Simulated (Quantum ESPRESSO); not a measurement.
Fields calculation, with input and output: GeClF

GeClF (3 atoms in the cell), computed with Kohn-Sham DFT of a periodic cell, PBE, PseudoDojo 0.4.1 SR PBE standard, no spin polarisation (Quantum ESPRESSO 7.5).

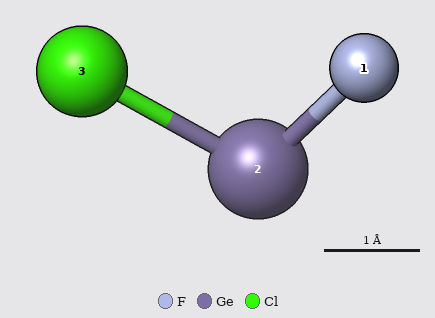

The structure as given in the input (ball-and-stick view of the molecule without its box, seen at an oblique angle; atoms are numbered from 1 in the order of the input).

The input
```
&CONTROL
  calculation = 'scf'
  prefix = 'pwscf'
  outdir = './tmp'
  pseudo_dir = './pseudo'
  tprnfor = .true.
  disk_io = 'low'
/
&SYSTEM
  ibrav = 0
  celldm(1) = 8
  nat = 3
  ntyp = 3
  ecutwfc = 84
  nbnd = 21
  occupations = 'smearing'
  smearing = 'fd'
  degauss = 0.00367493
/
&ELECTRONS
  conv_thr = 6d-10
  electron_maxstep = 120
  mixing_beta = 0.5
/
ATOMIC_SPECIES
F     18.9984 F.upf
Ge    72.6300 Ge.upf
Cl    35.4500 Cl.upf
CELL_PARAMETERS alat
  2.5983734213604   0.0000000000000   0.0000000000000
  0.0000000000000   2.8345891869387   0.0000000000000
  0.0000000000000   0.0000000000000   2.3621576557822
ATOMIC_POSITIONS crystal
F      0.5167272700    0.6241583300    0.5342250000
Ge     0.4373454500    0.5089000000    0.4725750000
Cl     0.5650181800    0.3793416700    0.5327050000
K_POINTS gamma
```

File pp_density.in
```
&INPUTPP
  prefix = 'pwscf'
  outdir = './tmp'
  filplot = 'density.dat'
  plot_num = 0
/
&PLOT
  nfile = 1
  filepp(1) = 'density.dat'
  iflag = 3
  output_format = 6
  fileout = 'density.cube'
/
```

File pp_potential.in
```
&INPUTPP
  prefix = 'pwscf'
  outdir = './tmp'
  filplot = 'potential.dat'
  plot_num = 11
/
&PLOT
  nfile = 1
  filepp(1) = 'potential.dat'
  iflag = 3
  output_format = 6
  fileout = 'potential.cube'
/
```

File pp_elf.in
```
&INPUTPP
  prefix = 'pwscf'
  outdir = './tmp'
  filplot = 'elf.dat'
  plot_num = 8
/
&PLOT
  nfile = 1
  filepp(1) = 'elf.dat'
  iflag = 3
  output_format = 6
  fileout = 'elf.cube'
/
```

File pp_potential_ks.in
```
&INPUTPP
  prefix = 'pwscf'
  outdir = './tmp'
  filplot = 'potential_ks.dat'
  plot_num = 1
/
&PLOT
  nfile = 1
  filepp(1) = 'potential_ks.dat'
  iflag = 3
  output_format = 6
  fileout = 'potential_ks.cube'
/
```

Hardware: 1 thread of AMD EPYC (Zen 3), 189 GiB of memory available, shared host.

Run as:
```bash
OMP_NUM_THREADS=1 pw.x -in pw.in > pw.out
OMP_NUM_THREADS=1 pp.x -in pp_density.in > pp_density.out
OMP_NUM_THREADS=1 pp.x -in pp_potential.in > pp_potential.out
OMP_NUM_THREADS=1 pp.x -in pp_elf.in > pp_elf.out
OMP_NUM_THREADS=1 pp.x -in pp_potential_ks.in > pp_potential_ks.out
```

What the program printed
```
This program is part of the open-source Quantum ESPRESSO suite
     for quantum simulation of materials; please cite
         "P. Giannozzi et al., J. Phys.:Condens. Matter 21 395502 (2009);
         "P. Giannozzi et al., J. Phys.:Condens. Matter 29 465901 (2017);
         "P. Giannozzi et al., J. Chem. Phys. 152 154105 (2020);
          URL
     in publications or presentations arising from this work. More details at

     gamma-point specific algorithms are used

     G-vector sticks info
     --------------------
     sticks:   dense  smooth     PW     G-vecs:    dense   smooth      PW
     Sum       12613   12613   3151               926483   926483  115781

     Using Slab Decomposition

     bravais-lattice index     =            0
     lattice parameter (alat)  =       8.0000  a.u.
     unit-cell volume          =    8907.8015 (a.u.)^3
     number of atoms/cell      =            3
     number of atomic types    =            3
     number of electrons       =        28.00
     number of Kohn-Sham states=           21
     kinetic-energy cutoff     =      84.0000  Ry
     charge density cutoff     =     336.0000  Ry
     scf convergence threshold =      6.0E-10
     mixing beta               =       0.5000
     number of iterations used =            8  plain     mixing
     Exchange-correlation= PBE
                           (   1   4   3   4   0   0   0)

     celldm(1)=   8.000000  celldm(2)=   0.000000  celldm(3)=   0.000000
     celldm(4)=   0.000000  celldm(5)=   0.000000  celldm(6)=   0.000000

     crystal axes: (cart. coord. in units of alat)
               a(1) = (   2.598373   0.000000   0.000000 )
               a(2) = (   0.000000   2.834589   0.000000 )
               a(3) = (   0.000000   0.000000   2.362158 )

     reciprocal axes: (cart. coord. in units 2 pi/alat)
               b(1) = (  0.384856  0.000000  0.000000 )
               b(2) = (  0.000000  0.352785  0.000000 )
               b(3) = (  0.000000  0.000000  0.423342 )

     PseudoPot. # 1 for F  read from file:
     F.upf
     Pseudo is Norm-conserving + core correction, Zval =  7.0
     Generated using ONCVPSP code by D. R. Hamann
     Using radial grid of  832 points,  5 beta functions with:
                l(1) =   0
                l(2) =   0
                l(3) =   1
                l(4) =   1
                l(5) =   2

     PseudoPot. # 2 for Ge read from file:
     Ge.upf
     Pseudo is Norm-conserving + core correction, Zval = 14.0
     Generated using ONCVPSP code by D. R. Hamann
     Using radial grid of 1560 points,  6 beta functions with:
                l(1) =   0
                l(2) =   0
                l(3) =   1
                l(4) =   1
                l(5) =   2
                l(6) =   2

     PseudoPot. # 3 for Cl read from file:
     Cl.upf
     Pseudo is Norm-conserving + core correction, Zval =  7.0
     Generated using ONCVPSP code by D. R. Hamann
     Using radial grid of 1028 points,  6 beta functions with:
                l(1) =   0
                l(2) =   0
                l(3) =   1
                l(4) =   1
                l(5) =   2
                l(6) =   2

     atomic species   valence    mass     pseudopotential
     F                 7.00    18.99840     F ( 1.00)
     Ge               14.00    72.63000     Ge( 1.00)
     Cl                7.00    35.45000     Cl( 1.00)

     No symmetry found

   Cartesian axes

     site n.     atom                  positions (alat units)
         1        F      tau(   1) = (   1.3426504   1.7692325   1.2619237  )
         2        Ge     tau(   2) = (   1.1363868   1.4425224   1.1162967  )
         3        Cl     tau(   3) = (   1.4681282   1.0752778   1.2583332  )

     number of k points=     1  Fermi-Dirac smearing, width (Ry)=  0.0037
                       cart. coord. in units 2pi/alat
        k(    1) = (   0.0000000   0.0000000   0.0000000), wk =   2.0000000

     Dense  grid:   463242 G-vectors     FFT dimensions: ( 125, 135, 120)

     Initial potential from superposition of free atoms

     starting charge      27.9992, renormalised to      28.0000

     negative rho (up, down):  5.946E-05 0.000E+00
     Starting wfcs are   17 randomized atomic wfcs +    4 random wfcs

     Self-consistent Calculation

     iteration #  1     ecut=    84.00 Ry     beta= 0.50
     Davidson diagonalization with overlap
     ethr =  1.00E-02,  avg # of iterations = 11.0

     negative rho (up, down):  1.287E-05 0.000E+00

     total energy              =    -260.74661609 Ry
     estimated scf accuracy    <       0.31461059 Ry

     iteration #  2     ecut=    84.00 Ry     beta= 0.50
     Davidson diagonalization with overlap
     ethr =  1.12E-03,  avg # of iterations =  2.0

     negative rho (up, down):  7.151E-06 0.000E+00

     total energy              =    -260.82849960 Ry
     estimated scf accuracy    <       0.09806825 Ry

     iteration #  3     ecut=    84.00 Ry     beta= 0.50
     Davidson diagonalization with overlap
     ethr =  3.50E-04,  avg # of iterations =  2.0

     negative rho (up, down):  1.595E-06 0.000E+00

     total energy              =    -260.84687723 Ry
     estimated scf accuracy    <       0.00609507 Ry

     iteration #  4     ecut=    84.00 Ry     beta= 0.50
     Davidson diagonalization with overlap
     ethr =  2.18E-05,  avg # of iterations = 14.0

     negative rho (up, down):  1.578E-07 0.000E+00

     total energy              =    -260.84770406 Ry
     estimated scf accuracy    <       0.00119600 Ry

     iteration #  5     ecut=    84.00 Ry     beta= 0.50
     Davidson diagonalization with overlap
     ethr =  4.27E-06,  avg # of iterations =  2.0

     negative rho (up, down):  4.346E-08 0.000E+00

     total energy              =    -260.84784101 Ry
     estimated scf accuracy    <       0.00007480 Ry

     iteration #  6     ecut=    84.00 Ry     beta= 0.50
     Davidson diagonalization with overlap
     ethr =  2.67E-07,  avg # of iterations =  2.0

     total energy              =    -260.84785560 Ry
     estimated scf accuracy    <       0.00000589 Ry

     iteration #  7     ecut=    84.00 Ry     beta= 0.50
     Davidson diagonalization with overlap
     ethr =  2.10E-08,  avg # of iterations =  2.0

     total energy              =    -260.84785648 Ry
     estimated scf accuracy    <       0.00000070 Ry

     iteration #  8     ecut=    84.00 Ry     beta= 0.50
     Davidson diagonalization with overlap
     ethr =  2.49E-09,  avg # of iterations =  2.0

     total energy              =    -260.84785656 Ry
     estimated scf accuracy    <       0.00000007 Ry

     iteration #  9     ecut=    84.00 Ry     beta= 0.50
     Davidson diagonalization with overlap
     ethr =  2.61E-10,  avg # of iterations =  2.0

     total energy              =    -260.84785658 Ry
     estimated scf accuracy    <          4.0E-09 Ry

     iteration # 10     ecut=    84.00 Ry     beta= 0.50
     Davidson diagonalization with overlap
     ethr =  1.44E-11,  avg # of iterations =  4.0

     total energy              =    -260.84785658 Ry
     estimated scf accuracy    <          6.9E-10 Ry

     iteration # 11     ecut=    84.00 Ry     beta= 0.50
     Davidson diagonalization with overlap
     ethr =  2.48E-12,  avg # of iterations =  3.0

     End of self-consistent calculation

          k = 0.0000 0.0000 0.0000 ( 57891 PWs)   bands (ev):

   -30.3235 -29.8706 -29.8640 -29.8023 -29.6514 -27.9259 -20.0415 -13.1148
    -9.9515  -9.5586  -9.3924  -7.7715  -7.4990  -6.9365  -3.1842  -0.7326
    -0.4043  -0.0843   1.0316   1.2195   1.3263

     the Fermi energy is    -5.3158 ev

!    total energy              =    -260.84785658 Ry
     estimated scf accuracy    <          9.4E-11 Ry
     smearing contrib. (-TS)   =      -0.00000000 Ry
     internal energy E=F+TS    =    -260.84785658 Ry

     The total energy is F=E-TS. E is the sum of the following terms:
     one-electron contribution =    -444.17611033 Ry
     hartree contribution      =     227.41889731 Ry
     xc contribution           =     -63.51076055 Ry
     ewald contribution        =      19.42011700 Ry

     convergence has been achieved in  11 iterations

     Forces acting on atoms (cartesian axes, Ry/au):

     atom    1 type  1   force =     0.01284825    0.02396972    0.00954230
     atom    2 type  2   force =    -0.02199458   -0.01159805   -0.01327621
     atom    3 type  3   force =     0.00914633   -0.01237167    0.00373391

     Total force =     0.043311     Total SCF correction =     0.000029

=------------------------------------------------------------------------------=
   JOB DONE.
=------------------------------------------------------------------------------=
```

File pp_density.out
```
This program is part of the open-source Quantum ESPRESSO suite
     for quantum simulation of materials; please cite
         "P. Giannozzi et al., J. Phys.:Condens. Matter 21 395502 (2009);
         "P. Giannozzi et al., J. Phys.:Condens. Matter 29 465901 (2017);
         "P. Giannozzi et al., J. Chem. Phys. 152 154105 (2020);
          URL
     in publications or presentations arising from this work. More details at

     ./tmp/pwscf.save/

     IMPORTANT: XC functional enforced from input :
     Exchange-correlation= PBE
                           (   1   4   3   4   0   0   0)
     Any further DFT definition will be discarded
     Please, verify this is what you really want

     G-vector sticks info
     --------------------
     sticks:   dense  smooth     PW     G-vecs:    dense   smooth      PW
     Sum       12613   12613   3151               926483   926483  115781

     Using Slab Decomposition

     Calling punch_plot, plot_num =   0
     Writing data to file  density.dat
     Reading data from file  density.dat

     Writing data to be plotted to file density.cube
     Plot Type: 3D                     Output format: Gaussian cube

=------------------------------------------------------------------------------=
   JOB DONE.
=------------------------------------------------------------------------------=
```

File pp_potential.out
```
This program is part of the open-source Quantum ESPRESSO suite
     for quantum simulation of materials; please cite
         "P. Giannozzi et al., J. Phys.:Condens. Matter 21 395502 (2009);
         "P. Giannozzi et al., J. Phys.:Condens. Matter 29 465901 (2017);
         "P. Giannozzi et al., J. Chem. Phys. 152 154105 (2020);
          URL
     in publications or presentations arising from this work. More details at

     ./tmp/pwscf.save/

     IMPORTANT: XC functional enforced from input :
     Exchange-correlation= PBE
                           (   1   4   3   4   0   0   0)
     Any further DFT definition will be discarded
     Please, verify this is what you really want

     G-vector sticks info
     --------------------
     sticks:   dense  smooth     PW     G-vecs:    dense   smooth      PW
     Sum       12613   12613   3151               926483   926483  115781

     Using Slab Decomposition

     Calling punch_plot, plot_num =  11
     Writing data to file  potential.dat
     Reading data from file  potential.dat

     Writing data to be plotted to file potential.cube
     Plot Type: 3D                     Output format: Gaussian cube

=------------------------------------------------------------------------------=
   JOB DONE.
=------------------------------------------------------------------------------=
```

File pp_elf.out
```
This program is part of the open-source Quantum ESPRESSO suite
     for quantum simulation of materials; please cite
         "P. Giannozzi et al., J. Phys.:Condens. Matter 21 395502 (2009);
         "P. Giannozzi et al., J. Phys.:Condens. Matter 29 465901 (2017);
         "P. Giannozzi et al., J. Chem. Phys. 152 154105 (2020);
          URL
     in publications or presentations arising from this work. More details at

     ./tmp/pwscf.save/

     IMPORTANT: XC functional enforced from input :
     Exchange-correlation= PBE
                           (   1   4   3   4   0   0   0)
     Any further DFT definition will be discarded
     Please, verify this is what you really want

     G-vector sticks info
     --------------------
     sticks:   dense  smooth     PW     G-vecs:    dense   smooth      PW
     Sum       12613   12613   3151               926483   926483  115781

     Using Slab Decomposition

     Calling punch_plot, plot_num =   8
     Message from routine do_elf_kin:
     elf/kin + US not fully implemented
     Writing data to file  elf.dat
     Reading data from file  elf.dat

     Writing data to be plotted to file elf.cube
     Plot Type: 3D                     Output format: Gaussian cube

=------------------------------------------------------------------------------=
   JOB DONE.
=------------------------------------------------------------------------------=
```

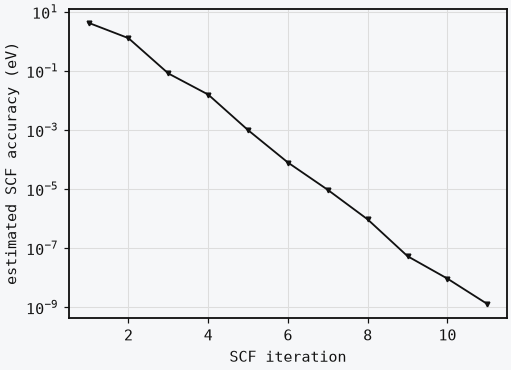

Convergence of the self-consistent field: estimated SCF accuracy against the iteration. The field takes 11 iterations in all.

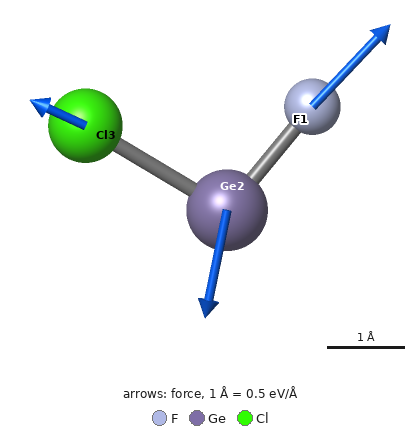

Forces on the atoms as blue arrows (ball-and-stick view of the molecule without its box, seen at a tilt; atoms are numbered from 1 in the order of the input). The largest act on F1 (0.74 eV/Å); Ge2 (0.72 eV/Å); Cl3 (0.41 eV/Å). The geometry is not a stationary point of this energy.

Summary

```tsv
quantity	value
outcome	converged
electrons treated	28
free energy	−3549.0159 eV
Fermi energy of the self-consistent step	−5.316 eV
gap on the k-point mesh	3.75 eV
dipole moment	2.31 Debye
largest force (length of the vector)	0.741 eV/Å
wall time	2.8 min
peak memory	0.67 GiB
```

Notes on the run: negative rho.
